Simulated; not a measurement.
## Single-point calculation of AlRh

The run: single-point calculation of AlRh (P-3m1, 8 atoms in the cell). Method and program: DFT PBE, scalar-relativistic, plane waves, PAW, no spin polarisation.

The structure was made by a generator, so it may or may not be a known phase. Figures and captions count atoms from 1; the log counts them from 0 in places.

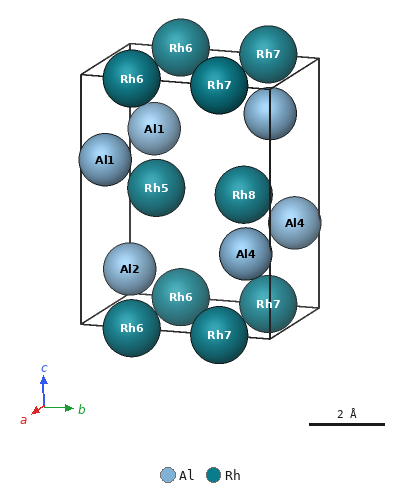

*The input geometry (spheres-only view of the cell of the calculation, seen slightly off an axis; atoms are numbered from 1 in the order of the input).*

Input file:
```yaml
crystal:
  lattice:
    - [-3.948449505, 0.0, 0.0]
    - [0.0, 0.0, -5.3512041034]
    - [-1.0e-10, -6.8389151537, 0.0]
  atoms:
    - { symbol: Al, position: [0.0, 0.1281478444, 0.6666666667] }
    - { symbol: Al, position: [0.5, 0.1281478444, 0.1666666667] }
    - { symbol: Al, position: [0.5, 0.8718521556, 0.8333333333] }
    - { symbol: Al, position: [0.0, 0.8718521556, 0.3333333333] }
    - { symbol: Rh, position: [0.5, 0.2685333041, 0.5] }
    - { symbol: Rh, position: [0.0, 0.2685333041, 1.0] }
    - { symbol: Rh, position: [0.0, 0.7314666959, 1.0] }
    - { symbol: Rh, position: [0.5, 0.7314666959, 0.5] }
basis:
  ecutwfc: 420
kpoints:
  mp_grid: { grid: [6, 4, 4] }
hamiltonian:
  xc: pbe
scf:
  occupations: { method: gaussian, width: 0.2 }
  lower_state_search: "off"
output:
  forces: true
  stress: true
  eigenvalues: true
```

Run on 1 thread of Intel Xeon @ 2.50GHz (Skylake/Cascade Lake), 64 GiB of memory available, shared host.

Command:
```bash
dft run input.yaml --threads 1 --pin off --max-ram 2560MiB --backend cpu --events-out ev --progress --plain --runs-dir out
```

Log:
```
Engine: dft, x86_64-unknown-linux-gnu
Pseudopotentials: kind: paw
Pseudopotential: Al, paw, valence charge 3, recommended cutoff 420 eV (normal), Al.paw
Pseudopotential: Rh, paw, valence charge 17, recommended cutoff 420 eV (normal), Rh.paw
Functional definition: PBE
  parameter kappa = 0.804
  parameter beta = 0.06672455060314922
  exchange = pbe_x(kappa = kappa, mu = beta*pi^2/3)
  correlation = pbe_c(beta = beta)
Crystal: 8 atoms, lattice volume = 144.499 Å³
Basis set: ecut = 420 eV, 2811 PW (Γ), exchange–correlation on 54×72×96 points (8 copies of the dense FFT grid, shifted against one another)
Bands: 48, of which v1, the nominal top of the filled ones, is band 40 counted from 1 (39 counted from 0)
Symmetry: 8 space group operations
Space group: P-3m1 (ITA 164), of the structure as read, at distance tolerance 5.2e-5 Å
k-points: 40 of 96
Non-local potential: Al, projectors of the file, l = 0: 2, l = 1: 2, l = 2: 1
Non-local potential: Rh, projectors of the file, l = 0: 3, l = 1: 2, l = 2: 2, l = 3: 1
PAW form: soft (Blöchl's): semilocal exchange-correlation on the pseudo side does not see the compensation charge
PAW one-centre angular grid: Al, 110 points (default); XC on 64 Gauss nodes
PAW one-centre angular grid: Rh, 590 points (default); XC on 64 Gauss nodes
Initial density: superposition of atomic densities (neutral atoms: chi_scale 0, normalization atom), corrected by the library's trained network
Initial wavefunctions: pseudopotential atomic-orbital guess
Functional: x = pbe(κ = 0.804, μ = 0.2195149727645171), c = pbe(β = 0.06672455060314922)
SCF iter   1: F=—  HF=-27762.243738 eV  |F-HF|=—  |Δ(HF+E_count)|=         —  Δρ=4.32e-3  dr2=2.35e-2  ethr=1.77e-3  ⟨swp⟩=6.2  Hψ=7216  notcnv=0
preconditioner: auto → Resta (q_TF=auto, 2.472 Å⁻¹)  ε∞=18.1  [insulator: Δε(μ)=0.222 eV  Ē_g=5.173 eV  σ=0.200 eV  W_gap=0.54  n_scr=38 (ndim 8)  ℏωp=21.4 eV  f_vac=0.000  D(μ)=1.57/eV (n_scr^D=4)  ε∞_Penn≈18.1]
SCF iter   2: F=—  HF=-27762.243138 eV  |F-HF|=—  |Δ(HF+E_count)|=   6.00e-4  Δρ=2.42e-3  dr2=8.51e-3  ethr=2.94e-5  ⟨swp⟩=2.1  Hψ=2650  notcnv=0
SCF iter   3: F=—  HF=-27762.242838 eV  |F-HF|=—  |Δ(HF+E_count)|=   3.00e-4  Δρ=4.62e-4  dr2=3.06e-4  ethr=1.06e-5  ⟨swp⟩=2.1  Hψ=2708  notcnv=0
SCF iter   4: F=—  HF=-27762.242860 eV  |F-HF|=—  |Δ(HF+E_count)|=   2.20e-5  Δρ=1.85e-4  dr2=4.94e-5  ethr=3.82e-7  ⟨swp⟩=2.5  Hψ=2800  notcnv=0
SCF iter   5: F=—  HF=-27762.242894 eV  |F-HF|=—  |Δ(HF+E_count)|=   3.44e-5  Δρ=5.13e-5  dr2=3.68e-6  ethr=6.18e-8  ⟨swp⟩=2.0  Hψ=2807  notcnv=0
SCF iter   6: F=—  HF=-27762.242895 eV  |F-HF|=—  |Δ(HF+E_count)|=   4.85e-7  Δρ=1.58e-5  dr2=3.70e-7  ethr=4.60e-9  ⟨swp⟩=2.0  Hψ=2674  notcnv=0
SCF iter   7: F=-27762.242895 eV  HF=-27762.242895 eV  |F-HF|=8.71e-9  |Δ(HF+E_count)|=   1.32e-7  Δρ=6.73e-6  dr2=5.88e-8  ethr=1.25e-10  ⟨swp⟩=8.8  Hψ=7313  notcnv=0
SCF 1 converged in 7 iterations: F = -27762.242895 eV  dr2 = 5.88e-8
  greatest PAW one-centre occupation: 1.000 electrons in one spin orbital (limit 2), on the Rh atom at site 7 (counted from 0), in its partial waves of l = 0
```

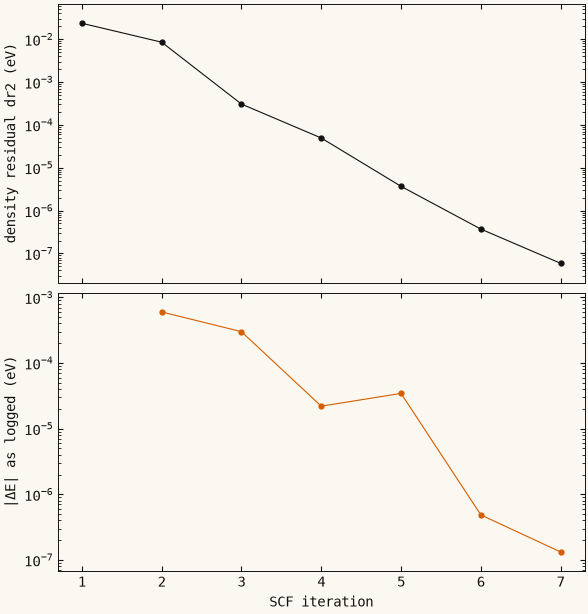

*Convergence of the self-consistent field: density residual dr2 and size of the energy change against the SCF iteration.*

The residual falls at every step.

```
SCF converged after 7 iterations
Free energy (F): -27762.242895 eV
Harris-Foulkes:  -27762.242895 eV  (|F-HF|=8.71e-9)
Internal energy: -27762.211102 eV  (E = F + TS)
E sigma→0 (E₀):  -27762.226998 eV
Entropy (-TS):   -0.031793 eV (-3.974 meV/atom)
Fermi energy:    10.810637 eV
--- Per-component energies (eV) ---
  E_band       = -988.111990
  E_kinetic    = 2395.547330
  E_local      = -10643.749811  (includes V_loc(G=0)·N_el)
  E_nonlocal   = 1472.860381
  E_hartree    = 4062.775782
  E_xc         = -1044.896565
  E_vxc        = -1227.358704  (∫ρ·V_xc dr)
  E_paw        = -16224.594855  (= ΣΔE_a)
  E_vpaw       = -1110.976017  (= ΣTr[D̂ρ^β])
  E_aug_tail   = 0.003573  (compensation charges beyond the density's cutoff)
  E_ewald      = -7780.156936
  E_smearing   = -0.031793  (= −TS)
  E_closure    = -0.000000  (closes the sum)
  Σ components = -27762.242895   (vs F -27762.242895, Δ=0.00e0)
--- Forces (eV/Å), atoms counted from 1 ---
  atom   1  Al    -0.00000000    -0.00617200    -0.02255827
  atom   2  Al    -0.00000000    -0.00617200    -0.02255827
  atom   3  Al     0.00000000     0.00617200     0.02255827
  atom   4  Al     0.00000000     0.00617200     0.02255827
  atom   5  Rh     0.00000000     0.00304558     0.00900078
  atom   6  Rh     0.00000000     0.00304558     0.00900078
  atom   7  Rh    -0.00000000    -0.00304558    -0.00900078
  atom   8  Rh    -0.00000000    -0.00304558    -0.00900078
  max |Σ_I F_I| component: 6.94e-18 eV/Å
--- Stress (GPa, compression-positive) ---
       -0.127977       0.000000      -0.000000
        0.000000       0.146860      -0.002441
       -0.000000      -0.002440       0.244958
  P = ⅓ Tr σ = 0.0879 GPa (0.879 kbar)
--- Band table (eV; the first three rows and the last of 40) ---
  k-point 0: bands = ["-67.0079", "-67.0077", "-66.9482", "-66.9479", "-35.1956", "-35.1945", "-34.9530", "-34.9483", "-34.9466", "-34.9459", "-34.8965", "-34.8926", "-34.8911", "-34.8904", "-34.6681", "-34.6677", "2.0949", "4.5113", "4.9843", "6.7206", "7.0005", "7.0046", "7.3466", "7.6459", "7.6827", "7.6830", "7.7584", "7.7594", "8.3914", "8.7553", "8.7554", "8.9629", "8.9751", "9.3510", "9.4946", "9.9537", "10.1993", "10.4948", "10.5473", "10.5483", "11.6757", "11.8572", "12.6244", "13.7515", "14.7917", "15.3746", "15.3754", "15.4290"]
  k-point 1: bands = ["-67.0079", "-67.0077", "-66.9481", "-66.9480", "-35.1954", "-35.1947", "-34.9520", "-34.9480", "-34.9469", "-34.9469", "-34.8956", "-34.8924", "-34.8914", "-34.8913", "-34.6681", "-34.6677", "2.2894", "3.7006", "5.7637", "6.8529", "7.0188", "7.0221", "7.3857", "7.3952", "7.5420", "7.5979", "7.7361", "7.9268", "8.1822", "8.6587", "8.7336", "8.8471", "8.9977", "9.3666", "9.8130", "9.9559", "10.3507", "10.5031", "10.5140", "10.5405", "11.8511", "12.2524", "12.6374", "13.5729", "13.6819", "14.2530", "14.8226", "15.4459"]
  k-point 2: bands = ["-67.0078", "-67.0078", "-66.9480", "-66.9480", "-35.1950", "-35.1950", "-34.9495", "-34.9495", "-34.9474", "-34.9474", "-34.8935", "-34.8935", "-34.8919", "-34.8919", "-34.6679", "-34.6679", "2.8507", "2.8507", "6.5713", "6.5713", "7.0424", "7.0424", "7.3599", "7.3599", "7.4843", "7.4843", "7.8553", "7.8553", "8.2861", "8.2861", "8.5984", "8.5984", "9.0891", "9.0891", "10.4321", "10.4321", "10.5229", "10.5229", "10.6295", "10.6295", "11.7537", "11.7537", "13.1517", "13.1517", "13.3647", "13.3647", "15.0551", "15.0551"]
  k-point 39: bands = ["-66.9997", "-66.9997", "-66.9560", "-66.9560", "-35.0971", "-35.0971", "-34.9429", "-34.9429", "-34.9375", "-34.9375", "-34.9078", "-34.9078", "-34.9023", "-34.9023", "-34.7698", "-34.7698", "4.5939", "4.5939", "5.4556", "5.4556", "7.2639", "7.2639", "8.0519", "8.0519", "8.1044", "8.1044", "8.5143", "8.5143", "8.5790", "8.5790", "8.7548", "8.7548", "9.2907", "9.2907", "9.3163", "9.3163", "9.5263", "9.5263", "9.9873", "9.9873", "10.6096", "10.6096", "11.0140", "11.0140", "13.5042", "13.5042", "14.8860", "14.8860"]
```

Key numbers:

| quantity | value |
| --- | --- |
| outcome | converged |
| space group (tolerance 0.01 Å) | P-3m1 (164) |
| electrons treated | 80 |
| free energy | −27762.2429 eV |
| Fermi energy | 10.811 eV |
| gap on the k-point mesh | none (metallic) |
| pressure | 0.09 GPa |
| largest force (length of the vector) | 0.023 eV/Å |
| wall time | 12 s |
| peak memory | 0.55 GiB |
